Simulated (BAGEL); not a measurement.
**doublet [GaH5N2]+: levels of theory compared**

Wanted: a comparison of 3 runs (UHF/3-21G, ROHF/6-31G*, ROHF/cc-pVDZ) of doublet [GaH5N2]+. 

Program for the calculation: BAGEL 1.2.2.

## (1) The molecule

The species is [GaH5N2]+ (8 atoms), typed as a doublet with charge +1. SMILES of the parent species: `[NH2][GaH][NH2]`. Geometry: a GFN2-xTB relaxation, a rough one for these elements and not checked as a minimum. That shape belongs to the parent species and isn't relaxed for this state.

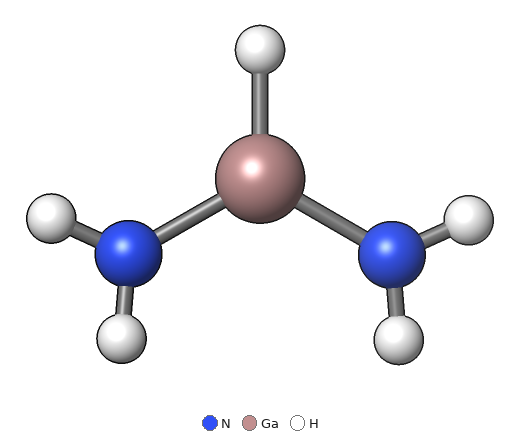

Viewed from a chosen angle; nitrogen blue, gallium pink, hydrogen white.

## (2) A single-point energy at UHF/3-21G (density fitting with qzvpp-jkfit) (run 1)

Input file calc.json:

```json
{ "bagel" : [

{
  "title" : "molecule",
  "basis" : "3-21g",
  "df_basis" : "qzvpp-jkfit",
  "angstrom" : true,
  "geometry" : [
    { "atom" : "N", "xyz" : [      -1.043940,       0.746110,      -0.938550 ] },
    { "atom" : "Ga", "xyz" : [       0.184730,       0.485350,       0.361080 ] },
    { "atom" : "N", "xyz" : [       0.902200,      -1.153010,       0.616490 ] },
    { "atom" : "H", "xyz" : [      -1.438070,       0.012390,      -1.514320 ] },
    { "atom" : "H", "xyz" : [      -1.543920,       1.608730,      -1.108280 ] },
    { "atom" : "H", "xyz" : [       0.632430,       1.656600,       1.234510 ] },
    { "atom" : "H", "xyz" : [       1.621420,      -1.384950,       1.288440 ] },
    { "atom" : "H", "xyz" : [       0.685160,      -1.971220,       0.060630 ] }
  ]
},

{ "title" : "uhf", "charge" : 1, "nopen" : 1 },

{ "title" : "print", "file" : "orbitals.molden", "orbitals" : true }

]}
```

Launch:

```
$ BAGEL_NUM_THREADS=1 BAGEL calc.json > calc.out
```

Output:

```text
* using 1 threads per process

  ===============================================================
  ===============================================================

  *** Geometry ***

  { "atom" : "N", "xyz" : [     -1.972761,      1.409944,     -1.773602 ] },
  { "atom" : "Ga", "xyz" : [      0.349089,      0.917179,      0.682342 ] },
  { "atom" : "N", "xyz" : [      1.704911,     -2.178873,      1.164997 ] },
[... 4 lines of this table left out ...]
  { "atom" : "H", "xyz" : [      1.294765,     -3.725066,      0.114574 ] },

  Number of auxiliary basis functions:      510

  Since a DF basis is specified, we compute 2- and 3-index integrals:
    o Being stored without compression. Storage requirement is 0.010 GB

  Number of basis functions:       50
  Number of electrons      :       50

    * METHOD: MOLECULE                             0.16

  *** Open-shell HF ***

  === Nuclear Repulsion ===
   195.0308210742

      * DIIS with orbital gradients will be used.

  === UHF iteration (3-21g) ===
      0      -2024.68346574          0.04242451           0.07
      1      -2024.77600226          0.02038841           0.06
      2      -2024.79574006          0.01008469           0.07
[... 19 lines of this table left out ...]
     22      -2024.80545961          0.00000001           0.07
    * SCF iteration converged.

    * S^2 (UHF) is 0.9548

    * Permanent dipole moment:
           (    0.470455,     1.168875,     0.842502) a.u.

    * METHOD: UHF                                  1.60

    * METHOD: PRINT                                0.00

  ===============================================================
```

Run time: 1.9 s. Hardware: 1 thread of Arm Neoverse V2, shared host.

## (3) The energy at ROHF/6-31G(d) (density fitting with qzvpp-jkfit, spherical functions) (run 2)

Input file input.json:

```json
{ "bagel" : [

{
  "title" : "molecule",
  "basis" : "6-31gs.json",
  "df_basis" : "qzvpp-jkfit",
  "angstrom" : true,
  "geometry" : [
    { "atom" : "N", "xyz" : [      -1.043940,       0.746110,      -0.938550 ] },
    { "atom" : "Ga", "xyz" : [       0.184730,       0.485350,       0.361080 ] },
    { "atom" : "N", "xyz" : [       0.902200,      -1.153010,       0.616490 ] },
    { "atom" : "H", "xyz" : [      -1.438070,       0.012390,      -1.514320 ] },
    { "atom" : "H", "xyz" : [      -1.543920,       1.608730,      -1.108280 ] },
    { "atom" : "H", "xyz" : [       0.632430,       1.656600,       1.234510 ] },
    { "atom" : "H", "xyz" : [       1.621420,      -1.384950,       1.288440 ] },
    { "atom" : "H", "xyz" : [       0.685160,      -1.971220,       0.060630 ] }
  ]
},

{ "title" : "rohf", "charge" : 1, "nopen" : 1 },

{ "title" : "print", "file" : "orbitals.molden", "orbitals" : true }

]}
```

The basis set 6-31G* is read from a file made from the Basis Set Exchange's data (not shown).

Launch:

```
$ BAGEL_NUM_THREADS=1 BAGEL input.json > input.out
```

Output:

```text
* using 1 threads per process

  ===============================================================
  ===============================================================

  *** Geometry ***

  { "atom" : "N", "xyz" : [     -1.972761,      1.409944,     -1.773602 ] },
  { "atom" : "Ga", "xyz" : [      0.349089,      0.917179,      0.682342 ] },
  { "atom" : "N", "xyz" : [      1.704911,     -2.178873,      1.164997 ] },
[... 4 lines of this table left out ...]
  { "atom" : "H", "xyz" : [      1.294765,     -3.725066,      0.114574 ] },

  Number of auxiliary basis functions:      510

  Since a DF basis is specified, we compute 2- and 3-index integrals:
    o Being stored without compression. Storage requirement is 0.020 GB

  Number of basis functions:       70
  Number of electrons      :       50

    * METHOD: MOLECULE                             0.22

  *** Open-shell HF ***

  === Nuclear Repulsion ===
   195.0308210742

      * DIIS with orbital gradients will be used.

  === ROHF iteration (6-31gs.json) ===
      0      -2034.08386268          0.05313420           0.10
      1      -2034.23274283          0.04412967           0.10
      2      -2034.30471030          0.03247763           0.10
[... 39 lines of this table left out ...]
     42      -2034.46030609          0.00000000           0.10
    * SCF iteration converged.

    * S^2 (ROHF) is 0.7500

    * Permanent dipole moment:
           (    0.372503,     0.907483,     0.642204) a.u.

    * METHOD: ROHF                                 4.37

    * METHOD: PRINT                                0.01

  ===============================================================
```

It took 4.8 s on 1 thread of Arm Neoverse V2, shared host; peak memory 0.11 GiB.

## (4) A single-point energy at ROHF/cc-pVDZ (density fitting with qzvpp-jkfit) (run 3)

Input file input.json:

```json
{ "bagel": [

{
  "title": "molecule",
  "basis": "cc-pvdz.json",
  "df_basis": "qzvpp-jkfit",
  "angstrom": true,
  "geometry": [
    { "atom": "N", "xyz": [      -1.043940,       0.746110,      -0.938550 ] },
    { "atom": "Ga", "xyz": [       0.184730,       0.485350,       0.361080 ] },
    { "atom": "N", "xyz": [       0.902200,      -1.153010,       0.616490 ] },
    { "atom": "H", "xyz": [      -1.438070,       0.012390,      -1.514320 ] },
    { "atom": "H", "xyz": [      -1.543920,       1.608730,      -1.108280 ] },
    { "atom": "H", "xyz": [       0.632430,       1.656600,       1.234510 ] },
    { "atom": "H", "xyz": [       1.621420,      -1.384950,       1.288440 ] },
    { "atom": "H", "xyz": [       0.685160,      -1.971220,       0.060630 ] }
  ]
},

{ "title": "rohf", "charge": 1, "nopen": 1 },

{ "title": "print", "file": "orbitals.molden", "orbitals": true }

]}
```

The basis set cc-pVDZ is read from a file made from the Basis Set Exchange's data (not shown).

Launch:

```
$ BAGEL_NUM_THREADS=1 BAGEL input.json > input.out
```

Output:

```text
* using 1 threads per process

  ===============================================================
  ===============================================================

  *** Geometry ***

  { "atom" : "N", "xyz" : [     -1.972761,      1.409944,     -1.773602 ] },
  { "atom" : "Ga", "xyz" : [      0.349089,      0.917179,      0.682342 ] },
  { "atom" : "N", "xyz" : [      1.704911,     -2.178873,      1.164997 ] },
[... 4 lines of this table left out ...]
  { "atom" : "H", "xyz" : [      1.294765,     -3.725066,      0.114574 ] },

  Number of auxiliary basis functions:      510

  Since a DF basis is specified, we compute 2- and 3-index integrals:
    o Being stored without compression. Storage requirement is 0.026 GB

  Number of basis functions:       80
  Number of electrons      :       50

    * METHOD: MOLECULE                             0.22

  *** Open-shell HF ***

  === Nuclear Repulsion ===
   195.0308210742

      * DIIS with orbital gradients will be used.

  === ROHF iteration (cc-pvdz.json) ===
      0      -2034.31930789          0.04271699           0.12
      1      -2034.48830409          0.04004457           0.11
      2      -2034.57744469          0.02570153           0.12
[... 45 lines of this table left out ...]
     48      -2034.73389219          0.00000001           0.11
    * SCF iteration converged.

    * S^2 (ROHF) is 0.7500

    * Permanent dipole moment:
           (    0.370853,     0.911074,     0.649089) a.u.

    * METHOD: ROHF                                 5.79

    * METHOD: PRINT                                0.01

  ===============================================================
```

It took 6.3 s on 1 thread of Arm Neoverse V2, shared host; peak memory 0.12 GiB.

## (5) Overview of the runs

| run | level | energy (Eh) | ⟨S²⟩ | wall time |
| --- | --- | --- | --- | --- |
| 1 | UHF/3-21G (density fitting with qzvpp-jkfit) | -2024.805460 | 0.955 | 1.9 s |
| 2 | ROHF/6-31G* (density fitting with qzvpp-jkfit, spherical functions) | -2034.460306 | 0.750 | 4.8 s |
| 3 | ROHF/cc-pVDZ (density fitting with qzvpp-jkfit) | -2034.733892 | 0.750 | 6.3 s |

## (6) Summary of results

| quantity | value |
| --- | --- |
| run 3: total energy | -2034.73389 Eh |
| run 3: ⟨S²⟩ | 0.750 |

In words: Spin contamination: run 1 ⟨S²⟩ = 0.95. All runs together took 13 s, the longest 6.3 s.
